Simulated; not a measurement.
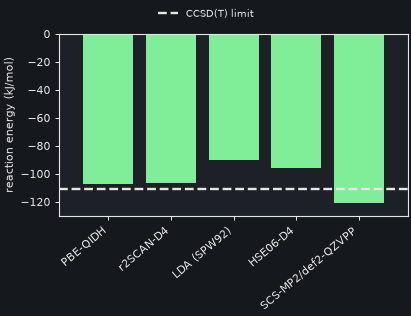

Electronic reaction energy of CH₈BNSi (C[SiH2]BN) + BH₃O (BO) → CH₇BOSi (BO[SiH2]C) + BNH₄ (BN) (SMILES in brackets) at several levels (functionals in def2-TZVPP unless a basis is named), isolated molecules at PBE0-D4 triple-zeta geometries, minima by their frequencies, no zero-point or thermal terms. The line is frozen-core CCSD(T) at the basis limit (MP2 extrapolated from triple and quadruple zeta, plus CCSD(T) less MP2 in a smaller set). PBE-QIDH holds a correlation term that converges slowly with the basis, so part of the distance to the limit is basis error. No dispersion term is added to PBE-QIDH. The distance of SCS-MP2/def2-QZVPP to the limit includes basis error.

What range do the values span, the line included?

Answer. From −121.0 kJ/mol (SCS-MP2/def2-QZVPP) to −90.4 kJ/mol (LDA (SPW92)).

Give the values.

Answer.
| level | kJ/mol | less CCSD(T) limit |
| --- | --- | --- |
| PBE-QIDH | −107.7 | 3.2 |
| r2SCAN-D4 | −106.5 | 4.3 |
| LDA (SPW92) | −90.4 | 20.5 |
| HSE06-D4 | −96.0 | 14.9 |
| SCS-MP2/def2-QZVPP | −121.0 | −10.1 |
| CCSD(T) limit | −110.9 | 0.0 |

Caveats: one conformer of each flexible molecule.
